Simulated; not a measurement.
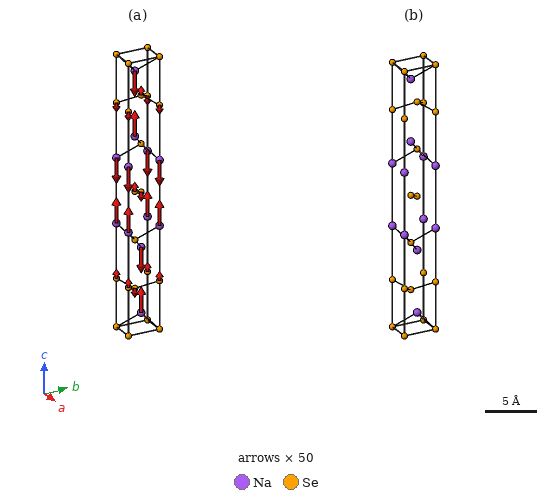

The structure of solid Na$_{2}$Se$_{3}$ (built on the tetradymite_166 type) before (left) and after (right) a relaxation, at one scale. The red arrows give the displacements (the part carried along by the change of the cell is left out), magnified 50 times.

The picture is a ball-and-stick view of the conventional cell (3 times the calculation's cell), seen slightly off an axis. Lengths and directions refer to the drawn axes.

Case: tetradymite type (R-3m, No. 166).

All numbers below come from DFT PBE, scalar-relativistic, plane waves, PAW.

Input
```yaml
crystal:
  lattice:
    - [2.2059234871, 1.2735905191, 9.2137796947]
    - [-2.2059234871, 1.2735905191, 9.2137796947]
    - [0.0, -2.5471810382, 9.2137796947]
  atoms:
    - { symbol: Na, position: [0.379879589, 0.379879589, 0.379879589] }
    - { symbol: Na, position: [0.620120411, 0.620120411, 0.620120411] }
    - { symbol: Se, position: [0.0, 0.0, 0.0] }
    - { symbol: Se, position: [0.1778050663, 0.1778050663, 0.1778050663] }
    - { symbol: Se, position: [0.8221949337, 0.8221949337, 0.8221949337] }
basis:
  ecutwfc: 420
kpoints:
  mp_grid: { grid: [12, 12, 12] }
hamiltonian:
  xc: pbe
scf:
  occupations: { method: gaussian, width: 0.1 }
output:
  forces: true
  stress: true
  eigenvalues: true
relax:
  adjacent_minimum: "off"
  f_tol: 0.01
  max_steps: 80
  cell: { stress_tol: 0.05 }
```

Command:
```bash
dft run input.yaml --threads 1 --pin off --max-ram 2560MiB --backend cpu --events-out ev --progress --plain --runs-dir out
```

Describe what moved and what it gained.

Answer. The largest moves relative to the cell, 0.054 Å, are those of Na1 and Na2. Na2 goes along −c. Largest moves by element: Na 0.054 Å, Se 0.020 Å. Cell: a = b 4.412 → 4.411 Å (0.0 %), c 27.641 → 26.826 Å (−2.9 %). Volume −3.0 %. Some distances before and after: Na1–Se3 2.854 → 2.860 Å, Se4–Se5 2.621 → 2.625 Å. The space group stays R-3m (No. 166). Over 5 accepted moves (7 points after the start) the energy falls by 4.0 meV per cell of the calculation. Largest force component: 0.083 eV/Å at the start, 0.00016 eV/Å at the end. The pressure goes from 0.04 to 0.00 GPa. The line search rejected the trial step at point 1 of the run, counted from 0. The SCF was repeated once at an unchanged geometry on a basis and grid sized afresh for the cell, which shifted the energy by 0.2 meV per cell of the calculation at most.

Cost: the PBE cell relaxation behind this (5 atoms in its input) took 9.7 min (wall time) on one thread of Arm Neoverse V1, with a peak memory of 0.98 GiB. The host was shared with other jobs. The program was a development build.
